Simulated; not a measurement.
# PbO (model cell, started as zinc blende): a soft mode frozen in, part 3 of 3

Aim: this structure of PbO (model cell, started as zinc blende) is to be tested for unstable modes, and one is followed downhill.

DFT PBEsol, scalar-relativistic, plane waves, PAW.

So far. Step 5 (Energy along the mode, all amplitudes (two of the runs …): The lowest of the steps tried is at 0.32 Å, 13.8 meV/atom below the parent; the bottom of the well need not coincide with a step. Step 7 (The new phase in its own primitive cell): The largest force component left is 0.066 meV/Å and the pressure is 0.000 GPa, within the tolerances set. The cell now holds 20.23 Å³/atom. The relaxed cell has a, b, c = 3.978, 3.996, 5.089 Å (conventional setting).

The structure was built from a prototype and need not be the compound's stable phase.

**8. Modes of the new phase, k-mesh 6×6×6**

A relaxed structure may still be a saddle point, so its zone-centre modes are computed. The response to a homogeneous field gives the Born charges and the dielectric tensor, and its change with displacement the Raman tensors.

The input, input.yaml:

```yaml
crystal:
  lattice:
    - [3.9783427343, 0.0, 0.0]
    - [0.0, 3.9959676649, 0.0]
    - [0.0, 0.0, 5.0890703811]
  atoms:
    - { symbol: Pb, position: [0.5, 0.0, 0.2328094146] }
    - { symbol: Pb, position: [0.0, 0.5, 0.7671905854] }
    - { symbol: O, position: [0.5, 0.5, 0.0009471172] }
    - { symbol: O, position: [0.0, 0.0, 0.9990528828] }
kpoints:
  mp_grid: { grid: [6, 6, 6] }
hamiltonian:
  xc: pbesol
scf:
  occupations: { method: fixed }
output:
  eigenvalues: true
phonons:
  method: dfpt
  dielectric: true
  rigid_motions: translations
  raman: true
```

The run is started by

```console
dft run input.yaml --threads 4 --pin off --max-ram 7168MiB --backend cpu --events-out ev --progress --plain --runs-dir out
```

Numbers of over 12 decimals in the logs are rounded to 6 here.

The program printed:

```text
[...]
Crystal: 4 atoms, lattice volume = 80.903 Å³
Basis set: ecut = 420 eV, 1601 PW (Γ), exchange–correlation on 60×60×72 points (8 copies of the dense FFT grid, shifted against one another)
Bands: 24, of which v1, the nominal top of the filled ones, is band 20 counted from 1 (19 counted from 0)
Symmetry: 8 space group operations
k-points: 112 of 216 (irreducible under 1 space group operation, time reversal used)
[...]
SCF iter   1: F=—  HF=-24630.934869 eV  |F-HF|=—  |Δ(HF+E_count)|=         —  Δρ=1.30e-2  dr2=1.34e-1  ethr=1.77e-3  ⟨swp⟩=5.0  Hψ=10189  notcnv=0  defer=217
[...]
SCF iter   9: F=-24630.909503 eV  HF=-24630.909503 eV  |F-HF|=3.64e-12  |Δ(HF+E_count)|=  3.60e-10  Δρ=2.20e-7  dr2=6.50e-11  ethr=1.00e-12  ⟨swp⟩=8.7  Hψ=20871  notcnv=0
SCF 1 converged in 9 iterations: F = -24630.909503 eV  dr2 = 6.50e-11
[...]
DFPT response loops at Γ: preconditioner auto → Resta (q_TF=auto, 2.426 Å⁻¹)  ε∞=6.9 (no band partly filled); β = 1.00, the filter's whole step (`scf.mixing.beta` (0.50) is not read by the response loops at its default; to damp them type it under 1.00, their step now; it binds the ground state too); Broyden in place of MSR1
── the response to a field inside a basis, on 12×12×10 k-points: an SCF that follows is theirs, and a resumed run solves both again ──
Bands: 21, of which v1, the nominal top of the filled ones, is band 20 counted from 1 (19 counted from 0)
k-points: 180
[...]
Eigensolver: Dense (180 Hₖ)
SCF iter   1: F=—  HF=-24630.903076 eV  |F-HF|=—  |Δ(HF+E_count)|=         —  Δρ=3.87e-4  dr2=2.20e-5  ethr=1.00e-1
[...]
SCF iter   6: F=-24630.903082 eV  HF=-24630.903082 eV  |F-HF|=5.09e-11  |Δ(HF+E_count)|=  4.58e-10  Δρ=2.05e-7  dr2=4.67e-11  ethr=1.21e-12
SCF 1 converged in 6 iterations: F = -24630.903082 eV  dr2 = 4.67e-11
[...]
WARN: field response: ε∞ stands inside a basis, on 12×12×10 points; the force constants stand on the 6×6×6 k-mesh, whose period is 12.34 times the interband length at k = (-0.5000, -0.5000, 0.0000), direct gap 2.275 eV, under 14: take them and everything formed from them as unconverged, and compare with a denser kpoints.mp_grid
SCF converged after 9 iterations
Free energy (F): -24630.909503 eV
[...]
Internal energy: -24630.909503 eV  (E = F + TS)
E sigma→0 (E₀):  -24630.909503 eV
Fermi energy:    8.130430 eV
[...]
--- Band table (eV; the first three rows and the last of 112) ---
  k-point 0: bands = [... 16 lower, 6.4453, 6.4731, 6.4741, 8.1304, 10.3802, 13.3810, 13.7921, 13.8463]
  k-point 1: bands = [... 16 lower, 6.4367, 6.4678, 6.4682, 7.9787, 10.1879, 13.0948, 13.1474, 13.2855]
  k-point 2: bands = [... 16 lower, 6.4181, 6.4543, 6.4554, 7.5251, 10.0055, 12.4163, 12.4694, 12.7031]
  k-point 111: bands = [... 16 lower, 5.9486, 5.9486, 7.1046, 7.1046, 11.5950, 11.5950, 12.7014, 12.7014]
--- Phonons (Γ-DFPT): 6 representative perturbations + reference, on 112 of 216 k-points (Σ response iterations 22) ---
  k mesh reduced under 1 symmetry operation, with k and −k counted as one. Each operation leaves every solved perturbation unchanged. A smaller set is not considered because the run solves the response to a homogeneous field
  ASR residual: 1.122e-4 → 0.000e0 eV/Å²; symmetrization residual: 5.492e-6 eV/Å²
  ASR residual per site (eV/Å²): 2.81e-5 2.81e-5 1.12e-4 1.12e-4
  Γ frequencies (cm⁻¹): 0.00 0.00 0.00 81.88 81.89 145.84 252.47 254.60 340.49 389.75 405.49 406.04
  ε∞ (high-frequency dielectric tensor):
        6.684957     0.000000     0.000000
        0.000000     6.697131     0.000000
        0.000000     0.000000     6.168962
  ε⁰ (static dielectric tensor: ions relaxed, cell fixed):
       19.177048     0.000000    -0.000000
        0.000000    19.464057    -0.000000
       -0.000000    -0.000000     8.887887
  ε⁰ − ε∞ (ionic part):
       12.492092     0.000000    -0.000000
        0.000000    12.766925    -0.000000
       -0.000000    -0.000000     2.718925
  softest optical mode at Γ: 81.88 cm⁻¹; the repairs (sum rule, projections) moved no ω² at Γ by more than (1.74 cm⁻¹)²
  Born effective charges Z* (e; rows j = field, columns β = displacement):
    site 0:
         3.14427    0.00000    0.00000
        -0.00000    3.15217    0.00000
         0.00000    0.00000    2.24562
    site 1:
         3.14427    0.00000    0.00000
        -0.00000    3.15217    0.00000
         0.00000    0.00000    2.24562
    site 2:
        -3.14427   -0.00000    0.00000
         0.00000   -3.15217    0.00000
         0.00000    0.00000   -2.24562
    site 3:
        -3.14427   -0.00000    0.00000
         0.00000   -3.15217    0.00000
         0.00000    0.00000   -2.24562
  Z* charge neutrality: 2.598e-3 e pre-enforcement
  solved inside a basis spanned on kpoints, on 12×12×10 k-points transformed towards the longest dipole: ε∞ is read to err by 1.9e-2, Z* by 1.6e-2 e (field_mesh: kpoints solves on kpoints); Z* is corrected for what the basis lacks
  Raman tensors (in the event stream and the table raman_tensors.tsv): an entry may err by 6.4e-2 Å², one of the second-order susceptibility by 1.1e-19 pm/V (basis, points and sum rule); their sum over the sites missed zero by 3.539e-15 Å² ahead of its enforcement
  optical modes at Γ without the LO–TO term, one row a degenerate level:
      ω (cm⁻¹)  modes    IR ((D/Å)²/amu)  static Raman (Å⁴/amu)  depolarisation
         81.88      1             0.0000                 6.8473           0.750
         81.89      1             0.0000                 6.7183           0.750
        145.84      1             0.0000               200.9389           0.000
        252.47      1            30.8689                 0.0000               —
        254.60      1            30.7144                 0.0000               —
        340.49      1             0.0000               178.0809           0.748
        389.75      1            15.6666                 0.0000               —
        405.49      1             0.0000                15.9285           0.750
        406.04      1             0.0000                16.7192           0.750
  optical modes at Γ + LO–TO along q̂ = [1.0000, 0.0000, 0.0000]:
      ω (cm⁻¹)  modes    IR ((D/Å)²/amu)  static Raman (Å⁴/amu)  depolarisation
         81.88      1             0.0000                 6.8473           0.750
         81.89      1             0.0000                 6.7183           0.750
        145.84      1             0.0000               200.9389           0.000
        252.47      1            30.8689                 0.0000               —
        340.49      1             0.0000               178.0809           0.748
        389.75      1            15.6666                 0.0000               —
        405.49      1             0.0000                15.9285           0.750
        406.04      1             0.0000                16.7192           0.750
        431.21      1            30.7144                 0.0000               —
  optical modes at Γ + LO–TO along q̂ = [0.0000, 1.0000, 0.0000]:
      ω (cm⁻¹)  modes    IR ((D/Å)²/amu)  static Raman (Å⁴/amu)  depolarisation
         81.88      1             0.0000                 6.8473           0.750
         81.89      1             0.0000                 6.7183           0.750
        145.84      1             0.0000               200.9389           0.000
        254.60      1            30.7144                 0.0000               —
        340.49      1             0.0000               178.0809           0.748
        389.75      1            15.6666                 0.0000               —
        405.49      1             0.0000                15.9285           0.750
        406.04      1             0.0000                16.7192           0.750
        430.42      1            30.8689                 0.0000               —
  optical modes at Γ + LO–TO along q̂ = [0.0000, 0.0000, 1.0000]:
      ω (cm⁻¹)  modes    IR ((D/Å)²/amu)  static Raman (Å⁴/amu)  depolarisation
         81.88      1             0.0000                 6.8473           0.750
         81.89      1             0.0000                 6.7183           0.750
        145.84      1             0.0000               200.9389           0.000
        252.47      1            30.8689                 0.0000               —
        254.60      1            30.7144                 0.0000               —
        340.49      1             0.0000               178.0809           0.748
        405.49      1             0.0000                15.9285           0.750
        406.04      1             0.0000                16.7192           0.750
        467.82      1            15.6666                 0.0000               —
```

The job ended after 4.2 min (4 threads of Intel Xeon 6975P-C (Granite Rapids), shared host; peak memory 2.9 GiB; 17 min of CPU time).

This step gave:

```yaml
sum_rule_residual_before_enforcement: 1.12e-4 eV/Å²
miss_of_the_charge_sum_rule: 0.002598 e
estimated_error_of_the_dielectric_tensor: 0.01946
estimated_error_of_the_born_charges: 0.01635 e
point_group: mmm
highest_optical_mode_at_the_zone_centre_no_lo_to_term: 406.0 cm⁻¹
lowest_optical_zone_centre_mode: 81.88 cm⁻¹
mean_high_frequency_dielectric_constant: 6.517
largest_born_charge_third_of_the_trace: 2.847 e
mean_static_dielectric_constant: 15.84
top_of_the_zone_centre_spectrum_with_the_field: 467.8 cm⁻¹
```

Without the LO-TO term. Patterns of degenerate modes are one choice out of their space. The modes at Γ (shares of kinetic energy by element, %):

```tsv
mode	frequency (cm⁻¹)	symmetry	Pb %	O %
1	0.0	acoustic	93	7
2	0.0	acoustic	93	7
3	0.0	acoustic	93	7
4	81.9	not assigned	99	1
5	81.9	not assigned	99	1
6	145.8	Ag	100	0
7	252.5	B2u	7	93
8	254.6	B3u	7	93
9	340.5	Ag	0	100
10	389.8	B1u	7	93
11	405.5	B2g	1	99
12	406.0	B3g	1	99
```

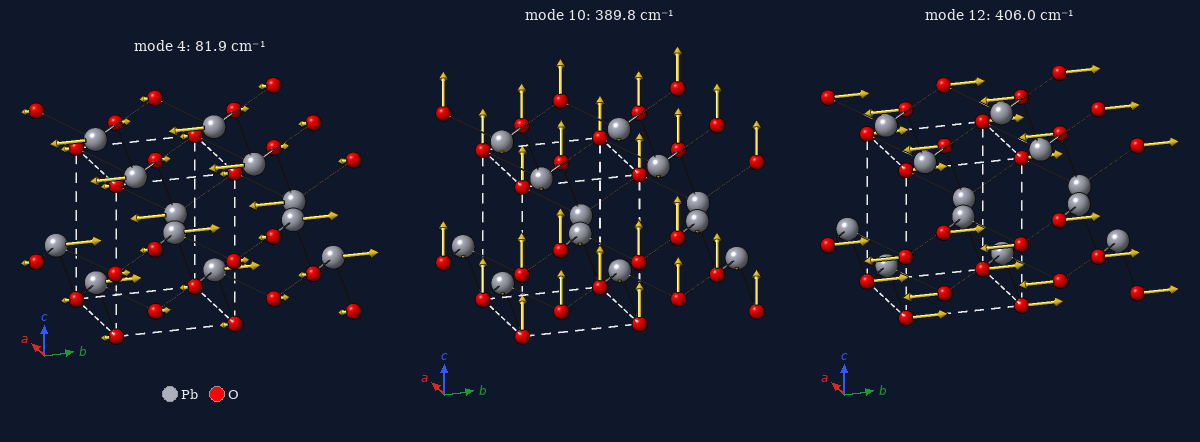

Displacement patterns of modes 4, 10 and 12 at Γ; arrows are exaggerated. 2×2×1 cells are drawn. Some periodic images of atoms are drawn too.

Optical modes at the zone centre, without and with the macroscopic field of the longitudinal modes; each column is sorted by frequency, so a row need not hold one and the same mode. Modes with and without the field, by row:

```tsv
rank among optical modes	no field (cm⁻¹)	q along (1, 0, 0) (cm⁻¹)	q along (0, 1, 0) (cm⁻¹)	q along (0, 0, 1) (cm⁻¹)
1	81.9	81.9	81.9	81.9
2	81.9	81.9	81.9	81.9
3	145.8	145.8	145.8	145.8
4	252.5	252.5	254.6	252.5
5	254.6	340.5	340.5	254.6
6	340.5	389.8	389.8	340.5
7	389.8	405.5	405.5	405.5
8	405.5	406	406	406
9	406	431.2	430.4	467.8
```

Born charge (rows field, columns displacement) (e), principal values of the symmetric part by kind of site:

```tsv
atom	atoms with these values	low	middle	high	mean
Pb1	2	2.25	3.14	3.15	2.85
O3	2	-3.15	-3.14	-2.25	-2.85
```

In full for O3:

```
-3.14  0.00  0.00
 0.00 -3.15  0.00
 0.00  0.00 -2.25
```

High-frequency dielectric tensor:

```
6.68 0.00 0.00
0.00 6.70 0.00
0.00 0.00 6.17
```

Static dielectric tensor (ions relaxed, fixed cell):

```
19.18  0.00  0.00
 0.00 19.46  0.00
 0.00  0.00  8.89
```

Transverse modes. Infrared lines, with heights relative to the strongest:

```tsv
position (cm⁻¹)	lines merged	relative intensity
82	2	0.0
146	1	0.0
252	1	100
255	1	99
340	1	0.0
390	1	51
406	2	0.0
```

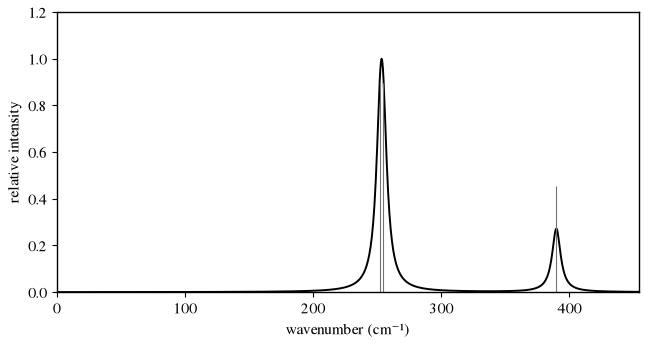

The infrared spectrum, broadened with Lorentzians of width 8 cm⁻¹; bars mark the lines.

Activity x (w_L - w)^4 (n + 1)/w, 532 nm, 300 K; the tensors are static ones, while 532 nm light lies above the computed direct gap, where resonance would change the heights; modes without the macroscopic field alone. Raman lines, with heights relative to the strongest:

```tsv
position (cm⁻¹)	lines merged	relative intensity
82	2	19
146	1	100
252	1	0.0
255	1	0.0
340	1	23
390	1	0.0
406	2	3.2
```

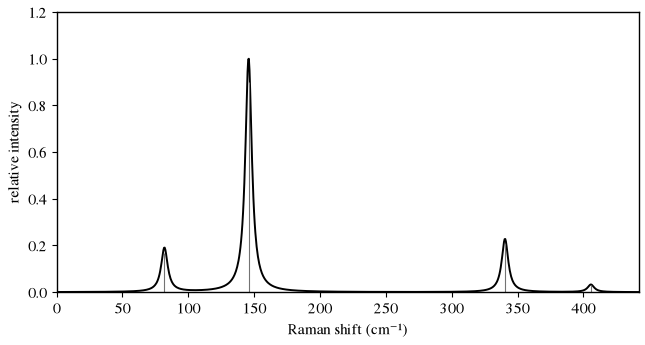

The Raman spectrum, broadened with Lorentzians of width 6 cm⁻¹; bars mark the lines.

Before it was imposed, the acoustic sum rule was missed by 1.1e-4 eV/Å² and the charge sum rule by 0.0026 e. Small misses are needed for a sound result but don't prove that mesh and cutoff are converged. The lowest optical mode is real, 81.9 cm⁻¹.

The log warns of the k mesh: “the force constants stand on the 6×6×6 k-mesh, whose period is 12.34 times the interband length at k = (-0.5000, -0.5000, 0.0000), direct gap 2.275 eV, under 14: take them and everything formed from them as unconverged”.

**9. Summary of results**

| Property | Result |
| --- | --- |
| unstable mode of the parent | q = (0, -0.5, -0.5), 141i cm⁻¹ |
| depth at the lowest point sampled | 13.8 meV/atom |
| largest atomic shift at that point | 0.32 Å |
| space group reached (within 0.01 Å) | Pmmn |
| energy gained over the parent (first relaxation, on the mesh of the frozen mode) | 242 meV/atom |
| volume per atom, phase reached | 20.2 Å³ |
| gap on the k-mesh, phase reached | 1.25 eV |
| lowest optical zone-centre mode, phase reached | 81.9 cm⁻¹ |
| highest optical mode at the zone centre (no LO-TO term), phase reached | 406 cm⁻¹ |

Along this mode the structure falls into Pmmn, 242 meV/atom below the parent. At the parent's cell the well is 13.82 meV/atom deep on the steps tried, with its lowest point at a shift of 0.32 Å. Relaxing atoms and cell changes the gain by +228.39 meV/atom against the lowest step (energies at zero smearing). Most of the total comes from this relaxation. The new phase has no imaginary mode at the zone centre of its cell; other wavevectors were not checked. Of the 4 patterns followed to their end from this parent, this one reaches the lowest energy. Each path keeps the symmetry of its pattern, so a lower phase may lie along a pattern not tried. With the field response the log warns that the k mesh is coarse for the force constants too, so the frequencies may not be converged. The program warns that the interpolation holds no quadrupole term, so branches close to Γ can be off in this crystal. Spin-orbit coupling is left out, which can matter for the heavy elements here. The starting cell was built on a prototype and not taken from a measurement, so the phase need not exist.

[Logs are printed without paths, hosts, clocks, repeated set-up lines and the standing remarks that a program may print on its own settings, such as how far it seeks lower states.]

[Hosts, paths, dates, database ids (printed as entryN), source tags and the programs' standing remarks are cut or masked in the printed files.]
